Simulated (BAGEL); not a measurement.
# C3H3FO+ (SMILES O=C[CH+][CH]F) at UHF/3-21G (density fitting with qzvpp-jkfit)

Aim: the vertical doublet–quartet gap of C3H3FO+ at UHF/3-21G (density fitting with qzvpp-jkfit), from 2 runs. 

The calculation is run with BAGEL 1.2.2.

2 further runs of the same task are left out: 2 set aside as unsound or not needed.

**1. Starting point**

C3H3FO+ has 8 atoms, charge +1, and is taken as a doublet. As SMILES, `O=C[CH+][CH]F`. The shape is that of a GFN2-xTB optimisation. This is one conformer, not always the lowest.

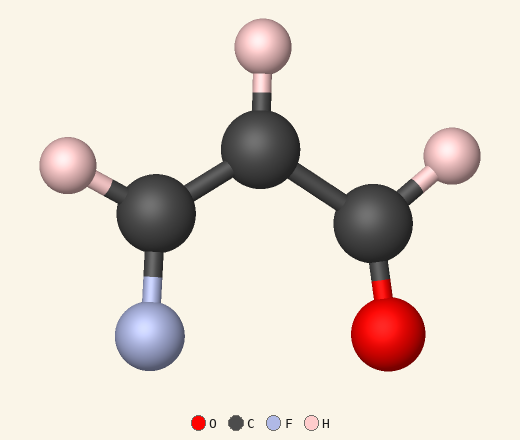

The structure, seen from a chosen angle (oxygen red, carbon dark grey, fluorine light blue, hydrogen pink).

**2. A single-point energy at UHF/3-21G (density fitting with qzvpp-jkfit)**

Input file input.json:

```json
{ "bagel": [

{
  "title": "molecule",
  "basis": "3-21g",
  "df_basis": "qzvpp-jkfit",
  "angstrom": "true",
  "geometry": [
    { "atom": "O", "xyz": [   -1.062020,    0.458490,    1.557490 ] },
    { "atom": "C", "xyz": [    0.008780,    0.570000,    1.084550 ] },
    { "atom": "C", "xyz": [    0.528960,    0.077050,   -0.192230 ] },
    { "atom": "C", "xyz": [   -0.313010,   -0.615590,   -0.977330 ] },
    { "atom": "F", "xyz": [   -1.541510,   -0.866090,   -0.670790 ] },
    { "atom": "H", "xyz": [    0.832510,    1.125540,    1.622510 ] },
    { "atom": "H", "xyz": [    1.550370,    0.270870,   -0.476290 ] },
    { "atom": "H", "xyz": [   -0.004080,   -1.020270,   -1.947900 ] }
  ]
},
{
  "title": "uhf",
  "charge": 1,
  "nopen": 1
},
{
  "title": "print",
  "file": "orbitals.molden",
  "orbitals": "true"
}

]}
```

Started as:

```
$ BAGEL_NUM_THREADS=1 BAGEL input.json > input.out
```

Standard output:

```text
* using 1 threads per process

  ===============================================================
  ===============================================================

  *** Geometry ***

  { "atom" : "O", "xyz" : [     -2.006927,      0.866421,      2.943230 ] },
  { "atom" : "C", "xyz" : [      0.016592,      1.077144,      2.049502 ] },
  { "atom" : "C", "xyz" : [      0.999590,      0.145603,     -0.363262 ] },
  { "atom" : "C", "xyz" : [     -0.591503,     -1.163297,     -1.846886 ] },
  { "atom" : "F", "xyz" : [     -2.913032,     -1.636673,     -1.267609 ] },
  { "atom" : "H", "xyz" : [      1.573216,      2.126962,      3.066100 ] },
  { "atom" : "H", "xyz" : [      2.929775,      0.511870,     -0.900058 ] },
  { "atom" : "H", "xyz" : [     -0.007710,     -1.928031,     -3.680998 ] },

  Number of auxiliary basis functions:      433

  Since a DF basis is specified, we compute 2- and 3-index integrals:
    o Being stored without compression. Storage requirement is 0.009 GB

  Number of basis functions:       51
  Number of electrons      :       38

    * METHOD: MOLECULE                             0.18

  *** Open-shell HF ***

  === Nuclear Repulsion ===
   162.0359002782

      * DIIS with orbital gradients will be used.

  === UHF iteration (3-21g) ===
      0       -287.43423210          0.05513961           0.06
      1       -287.54081498          0.05044611           0.06
      2       -287.58895521          0.04036052           0.06
      3       -287.66724616          0.00544322           0.06
      4       -287.67478866          0.00348045           0.06
      5       -287.67942957          0.00137029           0.06
      6       -287.68017982          0.00037978           0.06
      7       -287.68027493          0.00016683           0.06
      8       -287.68031310          0.00006545           0.06
      9       -287.68034570          0.00004277           0.06
     10       -287.68036484          0.00002988           0.07
     11       -287.68039042          0.00002203           0.07
     12       -287.68041121          0.00001595           0.06
     13       -287.68041869          0.00001324           0.06
     14       -287.68042849          0.00001118           0.06
     15       -287.68043685          0.00000811           0.07
     16       -287.68044286          0.00000503           0.06
     17       -287.68044369          0.00000243           0.06
     18       -287.68044366          0.00000217           0.06
     19       -287.68044385          0.00000100           0.06
     20       -287.68044383          0.00000062           0.06
     21       -287.68044385          0.00000034           0.06
     22       -287.68044386          0.00000023           0.06
     23       -287.68044387          0.00000013           0.06
     24       -287.68044387          0.00000007           0.06
     25       -287.68044387          0.00000006           0.06
     26       -287.68044387          0.00000005           0.06
     27       -287.68044387          0.00000004           0.09
     28       -287.68044387          0.00000002           0.06
     29       -287.68044387          0.00000001           0.06
     30       -287.68044387          0.00000001           0.06
    * SCF iteration converged.

    * S^2 (UHF) is 0.7983

    * Permanent dipole moment:
           (   -1.686295,    -0.627586,    -0.122562) a.u.

    * METHOD: UHF                                  2.09

    * METHOD: PRINT                                0.01

  ===============================================================
```

Wall time 2.5 s (1 thread of Intel Xeon Platinum 8259CL at 2.50GHz (Skylake/Cascade Lake), shared host); peak memory 0.078 GiB.

**3. The quartet**

Edit input.json of step 2 so:

```diff
@@ -6,3 +6,3 @@
   "df_basis": "qzvpp-jkfit",
-  "angstrom": "true",
+  "angstrom": true,
   "geometry": [
@@ -18,12 +18,4 @@
 },
-{
-  "title": "uhf",
-  "charge": 1,
-  "nopen": 1
-},
-{
-  "title": "print",
-  "file": "orbitals.molden",
-  "orbitals": "true"
-}
+{ "title": "uhf", "charge": 1, "nopen": 3 },
+{ "title": "print", "file": "orbitals.molden", "orbitals": true }
```

Started as:

```
$ BAGEL_NUM_THREADS=1 BAGEL input.json > input.out
```

Standard output:

```text
* using 1 threads per process

  ===============================================================
  ===============================================================

  *** Geometry ***

  { "atom" : "O", "xyz" : [     -2.006927,      0.866421,      2.943230 ] },
  { "atom" : "C", "xyz" : [      0.016592,      1.077144,      2.049502 ] },
  { "atom" : "C", "xyz" : [      0.999590,      0.145603,     -0.363262 ] },
  { "atom" : "C", "xyz" : [     -0.591503,     -1.163297,     -1.846886 ] },
  { "atom" : "F", "xyz" : [     -2.913032,     -1.636673,     -1.267609 ] },
  { "atom" : "H", "xyz" : [      1.573216,      2.126962,      3.066100 ] },
  { "atom" : "H", "xyz" : [      2.929775,      0.511870,     -0.900058 ] },
  { "atom" : "H", "xyz" : [     -0.007710,     -1.928031,     -3.680998 ] },

  Number of auxiliary basis functions:      433

  Since a DF basis is specified, we compute 2- and 3-index integrals:
    o Being stored without compression. Storage requirement is 0.009 GB

  Number of basis functions:       51
  Number of electrons      :       38

    * METHOD: MOLECULE                             0.18

  *** Open-shell HF ***

  === Nuclear Repulsion ===
   162.0359002782

      * DIIS with orbital gradients will be used.

  === UHF iteration (3-21g) ===
      0       -287.29714341          0.05442663           0.06
      1       -287.40650675          0.05082841           0.06
      2       -287.47203524          0.04033191           0.06
      3       -287.55838866          0.00490989           0.06
      4       -287.56694608          0.00281212           0.06
      5       -287.56951885          0.00111699           0.06
      6       -287.56993940          0.00030563           0.06
      7       -287.56998369          0.00013925           0.06
      8       -287.57000149          0.00009599           0.06
      9       -287.57001088          0.00007094           0.06
     10       -287.57001808          0.00004316           0.06
     11       -287.57001977          0.00002221           0.06
     12       -287.57002021          0.00001300           0.06
     13       -287.57002038          0.00000906           0.06
     14       -287.57002043          0.00000457           0.06
     15       -287.57002045          0.00000345           0.06
     16       -287.57002046          0.00000203           0.06
     17       -287.57002046          0.00000137           0.06
     18       -287.57002047          0.00000061           0.06
     19       -287.57002047          0.00000027           0.06
     20       -287.57002047          0.00000019           0.06
     21       -287.57002047          0.00000010           0.06
     22       -287.57002047          0.00000008           0.06
     23       -287.57002047          0.00000003           0.06
     24       -287.57002047          0.00000001           0.06
     25       -287.57002047          0.00000001           0.06
    * SCF iteration converged.

    * S^2 (UHF) is 3.7870

    * Permanent dipole moment:
           (   -2.126134,    -0.664035,     0.089747) a.u.

    * METHOD: UHF                                  1.67

    * METHOD: PRINT                                0.01

  ===============================================================
```

It took 2.1 s on 1 thread of Intel Xeon Platinum 8259CL at 2.50GHz (Skylake/Cascade Lake), shared host; peak memory 0.078 GiB.

**4. Summary of results**

At UHF/3-21G (density fitting with qzvpp-jkfit):

| quantity | value |
| --- | --- |
| doublet: total energy | -287.68044 Eh |
| doublet: ⟨S²⟩ | 0.798 |
| quartet: total energy | -287.57002 Eh |
| quartet: ⟨S²⟩ | 3.787 |
| vertical energy of the quartet above the doublet | 3.005 eV |

What this shows: At this shape the quartet lies 3.00 eV (69 kcal/mol) above the doublet.
